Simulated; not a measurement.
# Where Cs sits on Pt(100)

Cs atoms on one face of a Pt(100) slab of four planes, one for every four atoms of the outermost plane. The atoms were relaxed with PBE. Deeper planes are drawn paler.

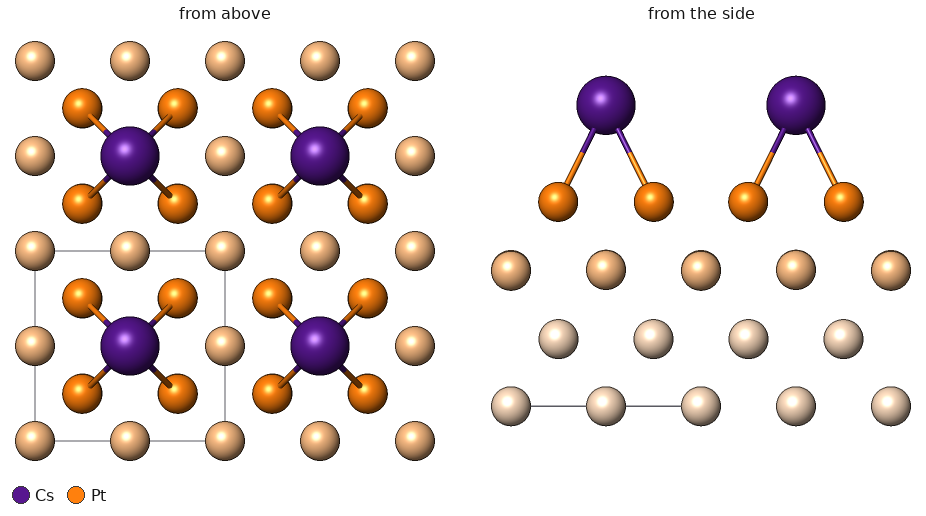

Each Cs sits in a hollow between four atoms, 2.82 Å above the outermost plane of Pt, with Cs–Pt distances of 3.44 Å. Whether another site would be lower in energy isn't told by this run.

Run time: 5.4 min on 4 threads of Arm Neoverse V1, shared host (relaxation of atoms and DOS, PBE, CsPt16, 17 atoms, k-mesh 6×6×1, cutoff 420 eV).
